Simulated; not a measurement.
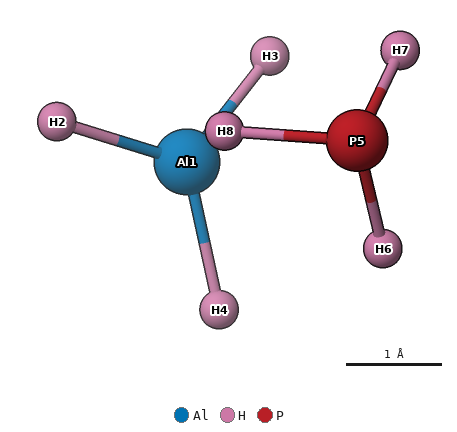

Fig. 1: The structure as given in the input (ball-and-stick view, seen at a tilt; atoms are numbered from 1 in the order of the input). Sticks mark near contacts. Bond lengths as drawn: Al–H 1.60 to 1.61 Å and H–P 1.44 to 1.46 Å.

**Nudged elastic band, with input and output: AlPH6**

- system: AlPH6
- method: RKS PBE-D4/def2-SVP

It belongs to a series of runs on one base structure; here: band between the two ends. Figures and captions count atoms from 1; the log counts them from 0 in places.

### What the program printed
```
Engine: dft, aarch64-unknown-linux-gnu
Functional definition: PBE
  parameter kappa = 0.804
  parameter beta = 0.06672455060314922
  exchange = pbe_x(kappa = kappa, mu = beta*pi^2/3)
  correlation = pbe_c(beta = beta)
748 factors; their error is unknown
mean field evaluation 1: about -15967.3058 eV, gradient 1.6e1 eV
mean field evaluation 2: about -15968.1734 eV, gradient 8.4e0 eV
mean field evaluation 4: about -15968.4988 eV, gradient 5.7e-1 eV
mean field evaluation 8: about -15968.4776 eV, gradient 5.0e-3 eV
mean field -15968.47757941 eV, -586.8307272206 hartree, gradient 5.4e-5 eV, S^2 0.000000; 0 other end points of the search recorded, 0 dependent functions left out
the calculation of the forces begins
reference -15968.47761679 eV, -586.8307285941 hartree; 17, 17 occupied and 49, 49 virtual orbitals, 748 factors
748 factors; their error is unknown
mean field evaluation 16: about -15968.6980 eV, gradient 4.3e0 eV
mean field -15968.74913584 eV, -586.8407067353 hartree, gradient 2.7e-5 eV, S^2 0.000000; 0 other end points of the search recorded, 0 dependent functions left out
[... from here on the field's lines of each further geometry are left out, up to the last ...]
NEB iter   1: max|band force component| = 3.819e0 eV/Å  barrier→ = 1.5969 eV  barrier← = 1.8690 eV  Δτ_max = 0.2000 Å  (161 SCF iters)
NEB iter   2: max|band force component| = 1.849e0 eV/Å  barrier→ = 0.8173 eV  barrier← = 1.0894 eV  Δτ_max = 0.2000 Å  (132 SCF iters)
NEB iter   3: max|band force component| = 9.788e-1 eV/Å  barrier→ = 0.5732 eV  barrier← = 0.8453 eV  Δτ_max = 0.1034 Å  (136 SCF iters)
NEB iter   4: max|band force component| = 9.094e-1 eV/Å  barrier→ = 0.5282 eV  barrier← = 0.8003 eV  CI = image 2  Δτ_max = 0.1852 Å  (126 SCF iters)
NEB iter   5: max|band force component| = 4.604e0 eV/Å  barrier→ = 0.6143 eV  barrier← = 0.8864 eV  CI = image 2  Δτ_max = 0.0933 Å  (137 SCF iters)
NEB iter   6: max|band force component| = 8.365e-1 eV/Å  barrier→ = 0.6053 eV  barrier← = 0.8773 eV  CI = image 2  Δτ_max = 0.0628 Å  (129 SCF iters)
NEB iter   7: max|band force component| = 3.939e-1 eV/Å  barrier→ = 0.5953 eV  barrier← = 0.8673 eV  CI = image 2  Δτ_max = 0.0396 Å  (123 SCF iters)
NEB iter   8: max|band force component| = 6.518e-2 eV/Å  barrier→ = 0.5941 eV  barrier← = 0.8661 eV  CI = image 2  Δτ_max = 0.0186 Å  (130 SCF iters)
NEB iter   9: max|band force component| = 3.742e-2 eV/Å  barrier→ = 0.5936 eV  barrier← = 0.8657 eV  CI = image 2  Δτ_max = 0.0096 Å  (123 SCF iters)
the calculation of the forces begins
reference -15968.73454470 eV, -586.8401705207 hartree; 17, 17 occupied and 49, 49 virtual orbitals, 748 factors
748 factors; their error is unknown
mean field -15967.87538808 eV, -586.8085970974 hartree, gradient 1.1e-5 eV, S^2 0.000000; 1 other end points of the search recorded, 0 dependent functions left out
the calculation of the forces begins
reference -15967.87542508 eV, -586.8085984571 hartree; 17, 17 occupied and 49, 49 virtual orbitals, 748 factors
NEB iter  10: max|band force component| = 1.893e-2 eV/Å  barrier→ = 0.5935 eV  barrier← = 0.8655 eV  CI = image 2  Δτ_max = 0.0000 Å  (221 SCF iters)
```

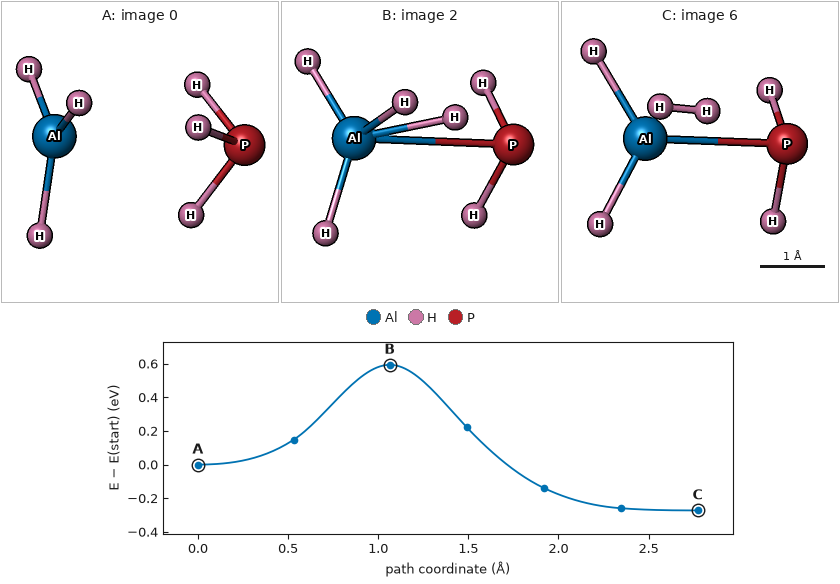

Fig. 2: Images of the last band (counted from 0; ball-and-stick, seen at a tilt) above the energy along the path; the line is a cubic interpolation that uses the forces. The highest image is number 2, 0.593 eV above the start and 0.866 eV above the end (the climbing image); the end lies 0.272 eV below the start. The path is 2.77 Å long. The band converged in 10 iterations.

```
Total energy: -15968.01178636 eV, -586.8136096414 hartree
Atom 0 at     0.040544    -0.303746     0.023352 Å, force     0.000610    -0.001559    -0.009223 eV/Å
Atom 1 at    -0.041796     0.165902     1.672857 Å, force    -0.004794     0.001733     0.003183 eV/Å
Atom 2 at     1.483450     0.025168    -0.555582 Å, force     0.002216     0.003186     0.002549 eV/Å
Atom 3 at    -1.410571    -0.145522    -0.606199 Å, force     0.000395     0.001492    -0.003464 eV/Å
Atom 4 at     0.107756    -2.686145     1.183146 Å, force     0.003867     0.000535    -0.001428 eV/Å
Atom 5 at    -0.620779    -2.927477    -0.034485 Å, force    -0.004997    -0.002458     0.004100 eV/Å
Atom 6 at     1.403412    -2.741702     0.561313 Å, force    -0.003300     0.001697    -0.001500 eV/Å
Atom 7 at    -0.014315    -0.964378     1.641597 Å, force     0.006002    -0.004626     0.005783 eV/Å
Dipole moment:     0.051196    -0.068529    -0.045533 e Å
this run last wrote the band of iteration 10 to [file]
```

### The last band as extended XYZ (Å, eV, eV/Å)
```
8
Properties=species:S:1:pos:R:3:forces:R:3 image=0 energy=-15968.60524
Al    0.0200    0.0344    0.1294    0.0006  -0.0256   0.0183
H    -0.0825    0.7005    1.5876   -0.0002   0.0171  -0.0042
H     1.4512   -0.0933   -0.5783   -0.0009   0.0092  -0.0072
H    -1.3230   -0.2530   -0.6957   -0.0006   0.0093  -0.0072
P     0.1739   -2.9628    1.1973   -0.0011  -0.0234   0.0095
H    -0.6609   -2.7572    0.0423    0.0002   0.0064  -0.0018
H     1.3852   -2.6332    0.4947    0.0021   0.0046  -0.0016
H    -0.0161   -1.6133    1.7088    0.0000   0.0024  -0.0059
8
Properties=species:S:1:pos:R:3:forces:R:3 image=1 energy=-15968.45631
Al    0.0234   -0.0854    0.0911   -0.0241   0.3211   0.0955
H    -0.0455    0.3674    1.6433   -0.0048   0.2985  -0.0485
H     1.4608   -0.0215   -0.6037   -0.0300  -0.0727  -0.0730
H    -1.3847   -0.1843   -0.6582    0.0409  -0.0587  -0.0827
P     0.1251   -2.8004    1.2407    0.0256  -0.1632   0.0933
H    -0.6216   -2.8188    0.0079   -0.0073   0.1558   0.0695
H     1.3980   -2.6919    0.5796   -0.0107   0.0722   0.0298
H    -0.0078   -1.3430    1.5854    0.0104  -0.5530  -0.0838
8
Properties=species:S:1:pos:R:3:forces:R:3 image=2 energy=-15968.01175
Al    0.0405   -0.3037    0.0234    0.0006  -0.0016  -0.0092
H    -0.0418    0.1659    1.6729   -0.0048   0.0017   0.0032
H     1.4834    0.0252   -0.5556    0.0022   0.0032   0.0025
H    -1.4106   -0.1455   -0.6062    0.0004   0.0015  -0.0035
P     0.1078   -2.6861    1.1831    0.0039   0.0005  -0.0014
H    -0.6208   -2.9275   -0.0345   -0.0050  -0.0025   0.0041
H     1.4034   -2.7417    0.5613   -0.0033   0.0017  -0.0015
H    -0.0143   -0.9644    1.6416    0.0060  -0.0046   0.0058
8
Properties=species:S:1:pos:R:3:forces:R:3 image=3 energy=-15968.38376
Al    0.0520   -0.4933   -0.0365    0.0262  -0.5207  -0.1749
H    -0.0422    0.1852    1.7371   -0.0082   0.0464   0.1850
H     1.4662    0.0616   -0.5251   -0.0541   0.1160   0.0924
H    -1.3978   -0.1034   -0.5762    0.0307   0.1132   0.0887
P     0.0973   -2.6748    1.0929   -0.0129   0.0256  -0.2524
H    -0.6137   -3.0569   -0.0902    0.0221  -0.3673  -0.1617
H     1.4121   -2.8228    0.5323    0.0314  -0.2185  -0.0895
H    -0.0262   -0.6734    1.7518   -0.0351   0.8053   0.3125
8
Properties=species:S:1:pos:R:3:forces:R:3 image=4 energy=-15968.74367
Al    0.0547   -0.5964   -0.0734    0.0008  -0.1368  -0.0527
H    -0.0476    0.3278    1.7996   -0.0041   0.1724   0.0648
H     1.4347    0.1084   -0.4730   -0.0350   0.0533   0.0478
H    -1.3774   -0.0567   -0.5381    0.0176   0.0483   0.0342
P     0.0903   -2.7225    0.9827   -0.0059  -0.0521  -0.1085
H    -0.5838   -3.2293   -0.1800    0.0305  -0.2229  -0.0891
H     1.4175   -2.9486    0.4752    0.0107  -0.1563  -0.0599
H    -0.0406   -0.4606    1.8930   -0.0145   0.2942   0.1635
8
Properties=species:S:1:pos:R:3:forces:R:3 image=5 energy=-15968.86420
Al    0.0605   -0.6510   -0.0683    0.0025  -0.0132   0.0009
H    -0.0709    0.5026    1.8045   -0.0041   0.0439  -0.0009
H     1.4143    0.1423   -0.3883   -0.0053   0.0059   0.0176
H    -1.3643   -0.0648   -0.5047    0.0039  -0.0020   0.0062
P     0.1182   -2.8104    0.8904    0.0049  -0.0210  -0.0186
H    -0.5672   -3.3648   -0.2491    0.0011  -0.0322  -0.0131
H     1.4312   -3.0879    0.3686    0.0030  -0.0342  -0.0238
H    -0.0741   -0.2439    2.0329   -0.0060   0.0529   0.0317
8
Properties=species:S:1:pos:R:3:forces:R:3 image=6 energy=-15968.87729
Al    0.1118   -0.6793   -0.0442   -0.0089   0.0046   0.0005
H    -0.1559    0.5901    1.7824   -0.0014  -0.0105   0.0047
H     1.4527    0.1667   -0.2701    0.0001  -0.0029   0.0005
H    -1.3073   -0.1214   -0.5336    0.0036   0.0005  -0.0010
P     0.2403   -2.8526    0.8683    0.0057  -0.0076  -0.0126
H    -0.6574   -3.3891   -0.1241    0.0109   0.0080   0.0090
H     1.4271   -3.1690    0.1136   -0.0115  -0.0008   0.0053
H    -0.1636   -0.1233    2.0938    0.0014   0.0087  -0.0064
```

This output came from the following input.

### Input file
```yaml
crystal:
  periodic: [false, false, false]
  atoms:
    - { symbol: Al, position_ang: [0.019988, 0.034411, 0.12943] }
    - { symbol: H, position_ang: [-0.082525, 0.700548, 1.587557] }
    - { symbol: H, position_ang: [1.451154, -0.093321, -0.578325] }
    - { symbol: H, position_ang: [-1.322973, -0.253043, -0.69573] }
    - { symbol: P, position_ang: [0.173927, -2.962781, 1.197275] }
    - { symbol: H, position_ang: [-0.660937, -2.757183, 0.042322] }
    - { symbol: H, position_ang: [1.385176, -2.633217, 0.494703] }
    - { symbol: H, position_ang: [-0.01611, -1.613313, 1.708768] }
basis:
  gaussian: { orbitals: def2-SVP }
hamiltonian:
  xc: pbe
  dispersion: d4
neb:
  order_check: false
  images: 5
  f_tol: 0.03
  max_iterations: 60
  final_atoms:
    - { symbol: Al, position_ang: [0.11180173, -0.67930737, -0.04424811] }
    - { symbol: H, position_ang: [-0.15592194, 0.59010925, 1.78235541] }
    - { symbol: H, position_ang: [1.45271132, 0.16666984, -0.27012017] }
    - { symbol: H, position_ang: [-1.30732726, -0.12140313, -0.53359805] }
    - { symbol: P, position_ang: [0.24032993, -2.85261208, 0.86829219] }
    - { symbol: H, position_ang: [-0.65738926, -3.38911529, -0.12414531] }
    - { symbol: H, position_ang: [1.42709164, -3.16897335, 0.11362042] }
    - { symbol: H, position_ang: [-0.16359616, -0.12326687, 2.09384362] }
  initial_path:
    images:
      - { positions_ang: [[0.019988, 0.034411, 0.12943], [-0.082525, 0.700548, 1.587557], [1.451154, -0.093321, -0.578325], [-1.322973, -0.253043, -0.69573], [0.173927, -2.962781, 1.197275], [-0.660937, -2.757183, 0.042322], [1.385176, -2.633217, 0.494703], [-0.01611, -1.613313, 1.708768]] }
      - { positions_ang: [[0.01264424, 0.02126352, 0.08237631], [-0.05759262, 0.47141479, 1.69109598], [1.41785814, -0.06504043, -0.6481197], [-1.33221871, -0.17417267, -0.72904516], [0.15277295, -2.78947056, 1.0732997], [-0.65824267, -2.92989395, 0.01643403], [1.41056732, -2.71564, 0.60658047], [0.00191135, -1.3963597, 1.79337837]] }
      - { positions_ang: [[0.00530047, 0.00811604, 0.03532262], [-0.03266024, 0.24228158, 1.79463496], [1.38456229, -0.03675987, -0.71791441], [-1.34146442, -0.09530234, -0.76236031], [0.1316189, -2.61616012, 0.9493244], [-0.65554834, -3.10260489, -0.00945393], [1.43595864, -2.79806299, 0.71845793], [0.0199327, -1.17940641, 1.87798873]] }
      - { positions_ang: [[-0.00204329, -0.00503144, -0.01173108], [-0.00772786, 0.01314837, 1.89817394], [1.35126643, -0.0084793, -0.78770911], [-1.35071012, -0.01643201, -0.79567547], [0.11046485, -2.44284968, 0.8253491], [-0.65285401, -3.27531584, -0.0353419], [1.46134996, -2.88048599, 0.8303354], [0.03795405, -0.96245311, 1.9625991]] }
      - { positions_ang: [[0.03590505, -0.22979008, -0.02257009], [-0.05712589, 0.20546866, 1.85956777], [1.38508139, 0.04990374, -0.61517946], [-1.33624917, -0.05142238, -0.70831633], [0.15375321, -2.57943715, 0.83966347], [-0.65436576, -3.31324899, -0.06494303], [1.44993052, -2.97664844, 0.5914304], [-0.02922936, -0.68272437, 2.00634728]] }
      - { positions_ang: [[0.07385339, -0.45454872, -0.0334091], [-0.10652391, 0.39778896, 1.82096159], [1.41889635, 0.10828679, -0.44264982], [-1.32178822, -0.08641276, -0.62095719], [0.19704157, -2.71602461, 0.85397783], [-0.65587751, -3.35118214, -0.09454417], [1.43851108, -3.0728109, 0.35252541], [-0.09641276, -0.40299562, 2.05009545]] }
      - { positions_ang: [[0.11180173, -0.67930737, -0.04424811], [-0.15592194, 0.59010925, 1.78235541], [1.45271132, 0.16666984, -0.27012017], [-1.30732726, -0.12140313, -0.53359805], [0.24032993, -2.85261208, 0.86829219], [-0.65738926, -3.38911529, -0.12414531], [1.42709164, -3.16897335, 0.11362042], [-0.16359616, -0.12326687, 2.09384362]] }
```

Run as:
```bash
dft run input.yaml --threads 1 --pin off --max-ram 2048MiB --backend cpu --events-out ev --progress --plain --runs-dir out
```

### Key numbers

| quantity | value |
| --- | --- |
| outcome | converged |
| highest image above the start | 0.594 eV |
| highest image above the end | 0.866 eV |
| hardware | 1 thread of Arm Neoverse V1, 24 GiB of memory available, shared host |
| wall time | 82 s |
| peak memory | 0.11 GiB |

### Notes

Whether the highest image is a saddle point, and of what order, was not checked.
